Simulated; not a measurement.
# InC3N3: a trial structure relaxed, part 2 of 3

Aim: relax a trial structure of InC3N3 and see where it ends.

DFT PBE, scalar-relativistic, plane waves, PAW. The steps go on from the part before.

## (3) Rough relaxation on the coarse mesh

Input file input.yaml:

```yaml
crystal:
  lattice:
    - [0.0, 5.2685, 5.2685]
    - [5.2685, 0.0, 5.2685]
    - [5.2685, 5.2685, 0.0]
  atoms:
    - { symbol: In, position: [0.0, 0.0, 0.0] }
    - { symbol: In, position: [0.5, 0.5, 0.5] }
    - { symbol: C, position: [0.81009775, 0.18990225, 0.18990225] }
    - { symbol: C, position: [0.18990225, 0.81009775, 0.18990225] }
    - { symbol: C, position: [0.18990225, 0.18990225, 0.81009775] }
    - { symbol: C, position: [0.18990225, 0.81009775, 0.81009775] }
    - { symbol: C, position: [0.81009775, 0.18990225, 0.81009775] }
    - { symbol: C, position: [0.81009775, 0.81009775, 0.18990225] }
    - { symbol: "N", position: [0.69906045, 0.30093955, 0.30093955] }
    - { symbol: "N", position: [0.30093955, 0.69906045, 0.30093955] }
    - { symbol: "N", position: [0.30093955, 0.30093955, 0.69906045] }
    - { symbol: "N", position: [0.30093955, 0.69906045, 0.69906045] }
    - { symbol: "N", position: [0.69906045, 0.30093955, 0.69906045] }
    - { symbol: "N", position: [0.69906045, 0.69906045, 0.30093955] }
basis:
  ecutwfc: 420
kpoints:
  mp_grid: { grid: [4, 4, 4] }
hamiltonian:
  xc: pbe
scf:
  occupations: { method: gaussian, width: 0.1 }
  lower_state_search: "off"
output:
  forces: true
  stress: true
  eigenvalues: true
relax:
  adjacent_minimum: "off"
  f_tol: 0.04
  max_steps: 70
  cell: { stress_tol: 0.4 }
```

On the command line:

```bash
$ dft run input.yaml --threads 1 --pin off --max-ram 2560MiB --backend cpu --events-out ev --progress --plain --runs-dir out
```

Output:

```text
Warning: RAYON_NUM_THREADS=1 ignored (pool sized by the plan → 1); use --threads N
Engine: dft, x86_64-unknown-linux-gnu
Pseudopotentials: kind: paw
Pseudopotential: In, paw, valence charge 13, recommended cutoff 420 eV (normal), In.paw
Pseudopotential: C, paw, valence charge 4, recommended cutoff 420 eV (normal), C.paw
Pseudopotential: N, paw, valence charge 5, recommended cutoff 420 eV (normal), N.paw
Functional definition: PBE
  parameter kappa = 0.804
  parameter beta = 0.06672455060314922
  exchange = pbe_x(kappa = kappa, mu = beta*pi^2/3)
  correlation = pbe_c(beta = beta)
Crystal: 14 atoms, lattice volume = 292.476 Å³
Basis set: ecut = 420 eV, 5769 PW (Γ), exchange–correlation on 100×100×100 points (8 copies of the dense FFT grid, shifted against one another)
Bands: 54, of which v1, the nominal top of the filled ones, is band 40 counted from 1 (39 counted from 0)
Symmetry: 48 space group operations
Space group: Fm-3m (ITA 225), of the structure as read, at distance tolerance 6.6e-5 Å
k-points: 8 of 64
Non-local potential: In, projectors of the file, l = 0: 2, l = 1: 2, l = 2: 2, l = 3: 2
Non-local potential: C, projectors of the file, l = 0: 2, l = 1: 2, l = 2: 1
Non-local potential: N, projectors of the file, l = 0: 2, l = 1: 2, l = 2: 1
PAW form: soft (Blöchl's): semilocal exchange-correlation on the pseudo side does not see the compensation charge
PAW one-centre angular grid: In, 590 points (default); XC on 64 Gauss nodes
PAW one-centre angular grid: C, 110 points (default); XC on 64 Gauss nodes
PAW one-centre angular grid: N, 110 points (default); XC on 64 Gauss nodes
Initial density: superposition of atomic densities (neutral atoms: chi_scale 0, normalization atom), corrected by the library's trained network
Initial wavefunctions: pseudopotential atomic-orbital guess
Functional: x = pbe(κ = 0.804, μ = 0.2195149727645171), c = pbe(β = 0.06672455060314922)
SCF iter   1: F=—  HF=-14994.052774 eV  |F-HF|=—  |Δ(HF+E_count)|=         —  Δρ=9.80e-3  dr2=5.03e-1  ethr=1.77e-3  ⟨swp⟩=6.4  Hψ=1949  notcnv=0
preconditioner: auto → Resta (q_TF=auto, 2.198 Å⁻¹)  ε∞=3.0  [insulator: Δε(μ)=3.890 eV  Ē_g=13.567 eV  σ=0.100 eV  W_gap=1.00  n_scr=58 (ndim 8)  ℏωp=19.4 eV  f_vac=0.366  D(μ)=0.00/eV (n_scr^D=0)  ε∞_Penn≈3.0  vacuum switching on, ρ_ref=1.3e-2 e/Å³]
SCF iter   2: F=—  HF=-14994.004361 eV  |F-HF|=—  |Δ(HF+E_count)|=   4.84e-2  Δρ=8.15e-3  dr2=2.07e-1  ethr=6.28e-4  ⟨swp⟩=3.0  Hψ=735  notcnv=0  defer=53
SCF iter   3: F=—  HF=-14993.974764 eV  |F-HF|=—  |Δ(HF+E_count)|=   2.96e-2  Δρ=2.56e-3  dr2=1.55e-2  ethr=2.59e-4  ⟨swp⟩=2.1  Hψ=607  notcnv=0  defer=53
SCF iter   4: F=—  HF=-14993.974709 eV  |F-HF|=—  |Δ(HF+E_count)|=   5.52e-5  Δρ=6.19e-4  dr2=6.29e-4  ethr=1.93e-5  ⟨swp⟩=2.0  Hψ=571  notcnv=0  defer=53
SCF iter   5: F=—  HF=-14993.974819 eV  |F-HF|=—  |Δ(HF+E_count)|=   1.10e-4  Δρ=1.06e-4  dr2=1.94e-5  ethr=7.86e-7  ⟨swp⟩=2.1  Hψ=587  notcnv=0  defer=53
SCF iter   6: F=—  HF=-14993.974714 eV  |F-HF|=—  |Δ(HF+E_count)|=   1.05e-4  Δρ=2.65e-5  dr2=1.56e-6  ethr=2.42e-8  ⟨swp⟩=2.6  Hψ=716  notcnv=0  defer=53
SCF iter   7: F=-14993.974715 eV  HF=-14993.974715 eV  |F-HF|=8.99e-9  |Δ(HF+E_count)|=   1.48e-6  Δρ=4.19e-6  dr2=5.27e-8  ethr=1.25e-10  ⟨swp⟩=10.4  Hψ=2472  notcnv=0
SCF 1 converged in 7 iterations: F = -14993.974715 eV  dr2 = 5.27e-8
relax step   1: F+E_penalty+E_count = -14993.97471524 eV  Δ(F+E_penalty+E_count) = +0.000e0 eV  max|allowed force component| = 6.338e0 eV/Å  Δτ_max = 0.0000 Å  P = +16.450 GPa  Ω = 292.476 Å³  (7 SCF iters, dr2 threshold 1.00e-7 eV, accepted)
Crystal: 14 atoms, lattice volume = 337.368 Å³
Basis set: ecut = 420 eV, 6615 PW (Γ), exchange–correlation on 100×100×100 points (8 copies of the dense FFT grid, shifted against one another)
Initial density: handed on by an earlier stage of this run
Initial wavefunctions: those handed on with the density
iter 1 solved again at ethr=2.67e-3 eV; its pass at ethr=3.10e-3 eV (dr2=2.14e0 eV) is discarded
SCF iter   1: F=—  HF=-14998.911923 eV  |F-HF|=—  |Δ(HF+E_count)|=         —  Δρ=2.61e-2  dr2=2.13e0  ethr=2.67e-3  ⟨swp⟩=1.0  Hψ=2361  notcnv=0
preconditioner: auto → Resta (q_TF=auto, 2.146 Å⁻¹)  ε∞=2.8  [insulator: Δε(μ)=4.687 eV  Ē_g=13.410 eV  σ=0.100 eV  W_gap=1.00  n_scr=58 (ndim 8)  ℏωp=18.1 eV  f_vac=0.421  D(μ)=0.00/eV (n_scr^D=0)  ε∞_Penn≈2.8  vacuum switching on, ρ_ref=1.3e-2 e/Å³]
SCF iter   2: F=—  HF=-14998.580207 eV  |F-HF|=—  |Δ(HF+E_count)|=   3.32e-1  Δρ=1.43e-2  dr2=7.80e-1  ethr=2.67e-3  ⟨swp⟩=2.9  Hψ=883  notcnv=0
SCF iter   3: F=—  HF=-14998.453822 eV  |F-HF|=—  |Δ(HF+E_count)|=   1.26e-1  Δρ=7.30e-3  dr2=1.34e-1  ethr=9.75e-4  ⟨swp⟩=3.0  Hψ=878  notcnv=0  defer=58
SCF iter   4: F=—  HF=-14998.424481 eV  |F-HF|=—  |Δ(HF+E_count)|=   2.93e-2  Δρ=2.06e-3  dr2=1.31e-2  ethr=1.67e-4  ⟨swp⟩=2.6  Hψ=647  notcnv=0  defer=58
SCF iter   5: F=—  HF=-14998.421761 eV  |F-HF|=—  |Δ(HF+E_count)|=   2.72e-3  Δρ=2.98e-4  dr2=4.23e-4  ethr=1.64e-5  ⟨swp⟩=2.1  Hψ=561  notcnv=0  defer=58
SCF iter   6: F=—  HF=-14998.421665 eV  |F-HF|=—  |Δ(HF+E_count)|=   9.58e-5  Δρ=7.64e-5  dr2=2.15e-5  ethr=5.29e-7  ⟨swp⟩=2.2  Hψ=646  notcnv=0  defer=58
SCF iter   7: F=-14998.421670 eV  HF=-14998.421670 eV  |F-HF|=1.17e-7  |Δ(HF+E_count)|=   5.00e-6  Δρ=1.13e-5  dr2=3.72e-7  ethr=1.75e-9  ⟨swp⟩=9.8  Hψ=2439  notcnv=0
SCF 2 converged in 7 iterations: F = -14998.421670 eV  dr2 = 3.72e-7
relax step   2: F+E_penalty+E_count = -14998.42167005 eV  Δ(F+E_penalty+E_count) = -4.447e0 eV  max|allowed force component| = 5.921e-1 eV/Å  Δτ_max = 0.1050 Å  P = +5.260 GPa  Ω = 337.368 Å³  energy of the carried Pulay correction = -8.285e-2 eV  (7 SCF iters, dr2 threshold 1.40e-6 eV, accepted)
Crystal: 14 atoms, lattice volume = 357.294 Å³
Basis set: ecut = 420 eV, 6879 PW (Γ), exchange–correlation on 100×100×100 points (8 copies of the dense FFT grid, shifted against one another)
iter 1 solved again at ethr=2.87e-4 eV; its pass at ethr=3.10e-3 eV (dr2=2.29e-1 eV) is discarded
SCF iter   1: F=—  HF=-14998.882237 eV  |F-HF|=—  |Δ(HF+E_count)|=         —  Δρ=7.32e-3  dr2=2.28e-1  ethr=2.87e-4  ⟨swp⟩=1.0  Hψ=2021  notcnv=0
preconditioner: auto → Resta (q_TF=auto, 2.126 Å⁻¹)  ε∞=2.7  [insulator: Δε(μ)=5.081 eV  Ē_g=13.294 eV  σ=0.100 eV  W_gap=1.00  n_scr=58 (ndim 8)  ℏωp=17.6 eV  f_vac=0.416  D(μ)=0.00/eV (n_scr^D=0)  ε∞_Penn≈2.7  vacuum switching on, ρ_ref=1.3e-2 e/Å³]
SCF iter   2: F=—  HF=-14998.809954 eV  |F-HF|=—  |Δ(HF+E_count)|=   7.23e-2  Δρ=3.09e-3  dr2=4.50e-2  ethr=2.86e-4  ⟨swp⟩=2.2  Hψ=734  notcnv=0
SCF iter   3: F=—  HF=-14998.799961 eV  |F-HF|=—  |Δ(HF+E_count)|=   9.99e-3  Δρ=2.43e-3  dr2=2.75e-2  ethr=5.62e-5  ⟨swp⟩=2.0  Hψ=736  notcnv=0
SCF iter   4: F=—  HF=-14998.794558 eV  |F-HF|=—  |Δ(HF+E_count)|=   5.40e-3  Δρ=5.15e-4  dr2=1.57e-3  ethr=3.43e-5  ⟨swp⟩=3.0  Hψ=748  notcnv=0
SCF iter   5: F=—  HF=-14998.794163 eV  |F-HF|=—  |Δ(HF+E_count)|=   3.95e-4  Δρ=9.37e-5  dr2=3.39e-5  ethr=1.96e-6  ⟨swp⟩=2.9  Hψ=758  notcnv=0  defer=1
SCF iter   6: F=—  HF=-14998.794068 eV  |F-HF|=—  |Δ(HF+E_count)|=   9.50e-5  Δρ=2.81e-5  dr2=2.36e-6  ethr=4.24e-8  ⟨swp⟩=2.1  Hψ=667  notcnv=0  defer=1
SCF iter   7: F=-14998.794068 eV  HF=-14998.794068 eV  |F-HF|=1.06e-8  |Δ(HF+E_count)|=   9.76e-9  Δρ=3.55e-6  dr2=4.60e-8  ethr=1.75e-9  ⟨swp⟩=8.0  Hψ=1896  notcnv=0
the search or the solves at the SCF's close seem to have found levels that the self-consistency loop had missed (the run counts 1). By its estimate they hold under 1e-12 electrons; where the run keeps them, the occupations were computed again with them
SCF 3 converged in 7 iterations: F = -14998.794068 eV  dr2 = 4.60e-8
relax step   3: F+E_penalty+E_count = -14998.79406784 eV  Δ(F+E_penalty+E_count) = -3.724e-1 eV  max|allowed force component| = 4.804e-1 eV/Å  Δτ_max = 0.0157 Å  P = +0.919 GPa  Ω = 357.294 Å³  energy of the carried Pulay correction = -1.160e-1 eV  (7 SCF iters, dr2 threshold 1.40e-6 eV, accepted)
[... 11 lines left out ...]
relax step   4: F+E_penalty+E_count = -14998.83003501 eV  Δ(F+E_penalty+E_count) = -3.597e-2 eV  max|allowed force component| = 5.192e-2 eV/Å  Δτ_max = 0.0163 Å  P = +0.109 GPa  Ω = 363.853 Å³  energy of the carried Pulay correction = -1.265e-1 eV  (6 SCF iters, dr2 threshold 1.40e-6 eV, accepted)
[... 9 lines left out ...]
relax step   5: F+E_penalty+E_count = -14998.83024651 eV  Δ(F+E_penalty+E_count) = -2.115e-4 eV  max|allowed force component| = 1.151e-2 eV/Å  Δτ_max = 0.0042 Å  P = -0.009 GPa  Ω = 364.701 Å³  energy of the carried Pulay correction = -1.278e-1 eV  (5 SCF iters, dr2 threshold 1.68e-7 eV, accepted)
[... 12 lines left out ...]
relax step   6: F+E_penalty+E_count = -14999.18572932 eV  Δ(F+E_penalty+E_count) = -3.555e-1 eV  max|allowed force component| = 2.717e-2 eV/Å  Δτ_max = 0.0000 Å  P = +1.126 GPa  Ω = 364.701 Å³  stress off target by 1.13e0 GPa  SCF on the basis re-selected at this cell (its energy is not comparable with the rows above)  (7 SCF iters)
[... 12 lines left out ...]
relax step   7: F+E_penalty+E_count = -14999.20397080 eV  Δ(F+E_penalty+E_count) = -1.824e-2 eV  max|allowed force component| = 3.490e-2 eV/Å  Δτ_max = 0.0050 Å  P = +0.295 GPa  Ω = 371.595 Å³  energy of the carried Pulay correction = -1.186e-2 eV  (6 SCF iters, dr2 threshold 1.40e-6 eV, accepted)
iter 1 solved again at ethr=1.44e-7 eV; its pass at ethr=3.10e-3 eV (dr2=1.15e-4 eV) is discarded
SCF iter   1: F=—  HF=-14999.216141 eV  |F-HF|=—  |Δ(HF+E_count)|=         —  Δρ=8.00e-5  dr2=3.33e-6  ethr=1.44e-7  ⟨swp⟩=3.9  Hψ=3099  notcnv=0
preconditioner: auto → Resta (q_TF=auto, 2.112 Å⁻¹)  ε∞=2.7  [insulator: Δε(μ)=5.383 eV  Ē_g=13.320 eV  σ=0.100 eV  W_gap=1.00  n_scr=58 (ndim 8)  ℏωp=17.2 eV  f_vac=0.411  D(μ)=0.00/eV (n_scr^D=0)  ε∞_Penn≈2.7  vacuum switching on, ρ_ref=1.3e-2 e/Å³]
SCF iter   2: F=—  HF=-14999.216160 eV  |F-HF|=—  |Δ(HF+E_count)|=   1.85e-5  Δρ=4.03e-5  dr2=8.26e-7  ethr=4.16e-9  ⟨swp⟩=2.0  Hψ=750  notcnv=0
SCF iter   3: F=—  HF=-14999.216168 eV  |F-HF|=—  |Δ(HF+E_count)|=   7.60e-6  Δρ=1.13e-5  dr2=5.36e-7  ethr=1.03e-9  ⟨swp⟩=2.0  Hψ=752  notcnv=0
SCF iter   4: F=—  HF=-14999.216168 eV  |F-HF|=—  |Δ(HF+E_count)|=   2.39e-7  Δρ=3.83e-6  dr2=4.09e-8  ethr=6.70e-10  ⟨swp⟩=2.8  Hψ=704  notcnv=0
SCF iter   5: F=-14999.216168 eV  HF=-14999.216168 eV  |F-HF|=2.67e-10  |Δ(HF+E_count)|=   7.16e-9  Δρ=6.86e-7  dr2=8.44e-10  ethr=1.12e-11  ⟨swp⟩=4.5  Hψ=1804  notcnv=0
SCF 8 converged in 5 iterations: F = -14999.216168 eV  dr2 = 8.44e-10
relax step   8: F+E_penalty+E_count = -14999.21616777 eV  Δ(F+E_penalty+E_count) = -1.220e-2 eV  max|allowed force component| = 3.425e-2 eV/Å  Δτ_max = 0.0000 Å  P = +0.298 GPa  Ω = 371.595 Å³  stress off target by 2.98e-1 GPa  SCF on the basis re-selected at this cell (its energy is not comparable with the rows above)  (5 SCF iters)
basis re-selected at this cell: Δ(F+E_penalty+E_count) = -1.220e-2 eV, ΔP = +0.003 GPa vs the last step (what re-selecting the basis moved, of the pressure what is left beyond the Pulay correction that the steps carried, after the strain that the cell walked since its last selection, with what the two solves' SCF thresholds leave and, on support functions, any second-order correction that the steps lacked; it is no measure of the basis error at this ecutwfc). This SCF's stress stands 2.98e-1 GPa from its target on what of the cell is left free (relax.cell.stress_tol is 4.00e-1 GPa) and its largest allowed force component is 3.43e-2 eV/Å (relax.f_tol is 4.00e-2 eV/Å): within both
SCF converged after 5 iterations
Free energy (F): -14999.216168 eV
Harris-Foulkes:  -14999.216168 eV  (|F-HF|=2.67e-10)
Internal energy: -14999.216168 eV  (E = F + TS)
E sigma→0 (E₀):  -14999.216168 eV
Fermi energy:    0.218147 eV
--- Per-component energies (eV) ---
  E_band       = -745.253781
  E_kinetic    = 1767.298956
  E_local      = -8801.857400  (includes V_loc(G=0)·N_el)
  E_nonlocal   = 1197.205987
  E_hartree    = 3425.633601
  E_xc         = -1052.671842
  E_vxc        = -977.413272  (∫ρ·V_xc dr)
  E_paw        = -9682.681647  (= ΣΔE_a)
  E_vpaw       = -781.757418  (= ΣTr[D̂ρ^β])
  E_aug_tail   = 0.000686  (compensation charges beyond the density's cutoff)
  E_ewald      = -1852.144508
  E_smearing   = -0.000000  (= −TS)
  E_closure    = 0.000000  (closes the sum)
  Σ components = -14999.216168   (vs F -14999.216168, Δ=0.00e0)
--- Forces (eV/Å), atoms counted from 1 ---
  atom   1  In    -0.00000000     0.00000000     0.00000000
  atom   2  In     0.00000000     0.00000000    -0.00000000
  atom   3  C     -0.03425407     0.00000000    -0.00000000
  atom   4  C     -0.00000000    -0.03425407    -0.00000000
  atom   5  C     -0.00000000     0.00000000    -0.03425407
  atom   6  C      0.03425407    -0.00000000     0.00000000
  atom   7  C      0.00000000     0.03425407     0.00000000
  atom   8  C      0.00000000    -0.00000000     0.03425407
  atom   9  N      0.02072591    -0.00000000     0.00000000
  atom  10  N      0.00000000     0.02072591     0.00000000
  atom  11  N      0.00000000    -0.00000000     0.02072591
  atom  12  N     -0.02072591    -0.00000000    -0.00000000
  atom  13  N     -0.00000000    -0.02072591    -0.00000000
  atom  14  N     -0.00000000     0.00000000    -0.02072591
  max |Σ_I F_I| component: 6.94e-18 eV/Å
--- Stress (GPa, compression-positive) ---
        0.298006      -0.000000      -0.000000
       -0.000000       0.298006      -0.000000
       -0.000000      -0.000000       0.298006
  P = ⅓ Tr σ = 0.2980 GPa (2.980 kbar)
--- Band table (eV; the first three rows and the last of 8) ---
  k-point 0: bands = ["-18.1644", "-18.0444", "-18.0444", "-18.0094", "-18.0094", "-18.0094", "-14.7875", "-14.7875", "-14.5355", "-14.5355", "-14.5355", "-14.3967", "-14.3967", "-14.1956", "-14.1956", "-14.1956", "-9.7641", "-7.8069", "-7.5984", "-7.5984", "-7.5984", "-5.7011", "-5.7011", "-4.8070", "-4.8070", "-4.8070", "-4.4650", "-4.4650", "-4.4650", "-4.0693", "-4.0693", "-4.0693", "-3.9810", "-3.9810", "-3.9810", "-3.6579", "-3.6579", "-3.6579", "-2.4822", "-2.4822", "2.9085", "2.9303", "2.9303", "2.9303", "3.5155", "3.5155", "3.5155", "3.9529", "4.4783", "4.4783", "4.4783", "5.5797", "5.5797", "5.5797"]
  k-point 1: bands = ["-18.1538", "-18.0462", "-18.0462", "-18.0208", "-18.0077", "-18.0077", "-14.7814", "-14.7814", "-14.5355", "-14.5355", "-14.5355", "-14.4047", "-14.4047", "-14.1956", "-14.1956", "-14.1956", "-9.6532", "-8.4108", "-7.4846", "-7.4846", "-6.9543", "-6.1011", "-6.1011", "-5.0821", "-4.5271", "-4.5271", "-4.3318", "-4.3244", "-4.3244", "-4.0991", "-4.0858", "-4.0858", "-3.9933", "-3.9933", "-3.9408", "-3.7036", "-3.6429", "-3.6429", "-2.6137", "-2.6137", "2.9321", "3.0655", "3.0655", "3.0889", "3.5199", "3.6204", "3.6204", "4.0655", "4.3695", "4.3695", "4.6145", "5.1827", "5.1827", "5.4319"]
  k-point 2: bands = ["-18.1410", "-18.0478", "-18.0478", "-18.0345", "-18.0061", "-18.0061", "-14.7750", "-14.7750", "-14.5355", "-14.5355", "-14.5355", "-14.4129", "-14.4129", "-14.1956", "-14.1956", "-14.1956", "-9.4838", "-8.7841", "-7.3226", "-7.3226", "-6.5332", "-6.4426", "-6.4426", "-5.3712", "-4.3920", "-4.3920", "-4.2217", "-4.2167", "-4.2167", "-4.1579", "-4.1016", "-4.1016", "-3.9591", "-3.9591", "-3.8706", "-3.7794", "-3.5462", "-3.5462", "-2.8032", "-2.8032", "2.9367", "3.2201", "3.2634", "3.2634", "3.6709", "3.6709", "3.7417", "4.0380", "4.3934", "4.3934", "4.7005", "4.7005", "4.8390", "5.1954"]
  k-point 7: bands = ["-18.1383", "-18.0655", "-18.0465", "-18.0121", "-18.0100", "-18.0100", "-14.7826", "-14.7793", "-14.5355", "-14.5355", "-14.5354", "-14.4093", "-14.4074", "-14.1956", "-14.1956", "-14.1956", "-9.4321", "-8.6335", "-7.5581", "-7.5581", "-7.0994", "-6.2862", "-5.1304", "-5.1304", "-5.0794", "-4.5770", "-4.3105", "-4.3105", "-4.1741", "-4.0751", "-4.0586", "-4.0586", "-3.9738", "-3.8619", "-3.8619", "-3.8076", "-3.6557", "-3.6557", "-2.8401", "-2.6841", "3.0698", "3.0698", "3.6662", "3.6871", "3.7445", "3.7445", "3.7577", "4.0858", "4.1000", "4.1431", "4.1431", "4.5593", "5.1467", "5.1467"]
--- Relaxed structure (6 steps of the walk, 6 accepted, 2 SCFs on fresh bases) ---
  F+E_penalty+E_count = -14999.21616777 eV   max|allowed force component| = 3.425e-2 eV/Å   (the final SCF, on the basis selected at the relaxed cell)
  cell:  # Å, volume = 371.5952 Å³
    - [-4.9679877320732e-33, 5.706195942147858, 5.706195942147858]
    - [5.706195942147858, -3.61134492831475e-33, 5.706195942147858]
    - [5.706195942147858, 5.706195942147858, -2.643224242064587e-33]
  atoms:
    - { symbol: In, position: [-1.089214617621931e-18, 2.6311662153080466e-19, 1.514023017747093e-19] }
    - { symbol: In, position: [0.5, 0.5, 0.5] }
    - { symbol: C, position: [0.7962225278240431, 0.20377747217595676, 0.2037774721759567] }
    - { symbol: C, position: [0.20377747217595676, 0.7962225278240431, 0.2037774721759567] }
    - { symbol: C, position: [0.20377747217595676, 0.20377747217595676, 0.7962225278240431] }
    - { symbol: C, position: [0.20377747217595665, 0.7962225278240432, 0.7962225278240431] }
    - { symbol: C, position: [0.7962225278240432, 0.20377747217595665, 0.7962225278240431] }
    - { symbol: C, position: [0.7962225278240432, 0.7962225278240432, 0.20377747217595665] }
    - { symbol: N, position: [0.6943473372813769, 0.30565266271862307, 0.3056526627186231] }
    - { symbol: N, position: [0.30565266271862307, 0.6943473372813769, 0.3056526627186231] }
    - { symbol: N, position: [0.30565266271862307, 0.30565266271862307, 0.6943473372813769] }
    - { symbol: N, position: [0.3056526627186231, 0.6943473372813769, 0.6943473372813769] }
    - { symbol: N, position: [0.6943473372813769, 0.3056526627186231, 0.6943473372813769] }
    - { symbol: N, position: [0.6943473372813769, 0.6943473372813769, 0.3056526627186231] }
```

Run time: 60 s. Hardware: 1 thread of AMD EPYC 7B13 (Zen 3), shared host; peak memory 0.66 GiB.

Step by step:

| step | E - E(step 1) (eV/cell) | largest force component (eV/Å) | pressure (GPa) | volume (Å³) |
| --- | --- | --- | --- | --- |
| 1 | 0.0000 | 6.3381 | 16.45 | 292.48 |
| 2 | -4.4470 | 0.5921 | 5.26 | 337.37 |
| 3 | -4.8194 | 0.4804 | 0.92 | 357.29 |
| 4 | -4.8553 | 0.0519 | 0.11 | 363.85 |
| 5 | -4.8555 | 0.0115 | -0.01 | 364.70 |
| 6 | -5.2110 | 0.0272 | 1.13 | 364.70 |
| 7 | -5.2293 | 0.0349 | 0.29 | 371.60 |
| 8 | -5.2415 | 0.0343 | 0.30 | 371.60 |

Step 1 is the start. Steps 6, 8 each repeat the geometry before them on a plane-wave basis chosen anew, so the energy can jump there without any move.

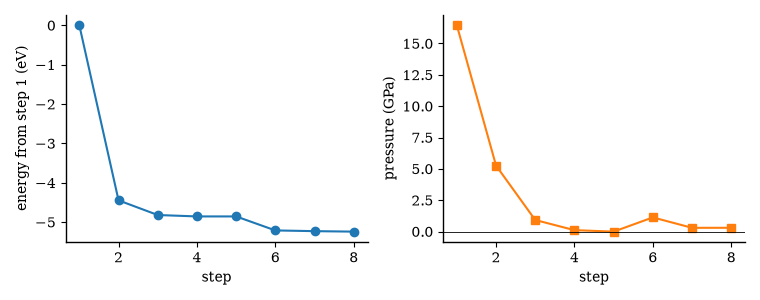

Energy and pressure along the relaxation.

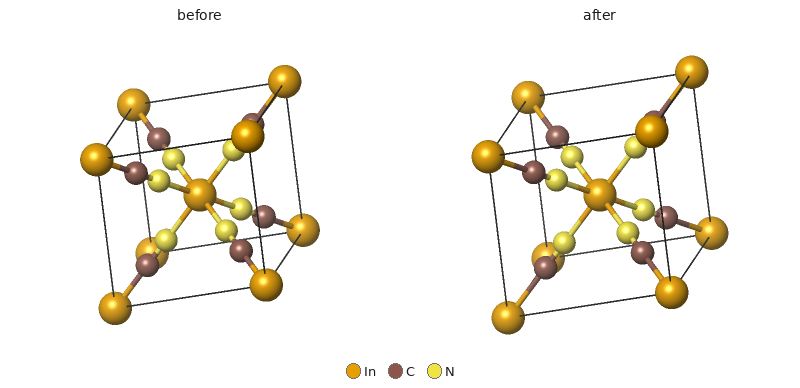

The structure before (left) and after (right) the relaxation, drawn at the same scale.

|  | before | after | change |
| --- | --- | --- | --- |
| a (Å) | 7.451 | 8.070 | +8.3 % |
| b (Å) | 7.451 | 8.070 | +8.3 % |
| c (Å) | 7.451 | 8.070 | +8.3 % |
| volume (Å³/atom) | 20.89 | 26.54 | +27.1 % |
| shortest distance (Å) | 1.170 | 1.163 | -0.6 % |
| space group (0.01 Å) | Fm-3m | Fm-3m | same |

Forces and stress were held to the start's 48 operations: a distortion of lower symmetry was not tested.

[end of part 2 of 3]
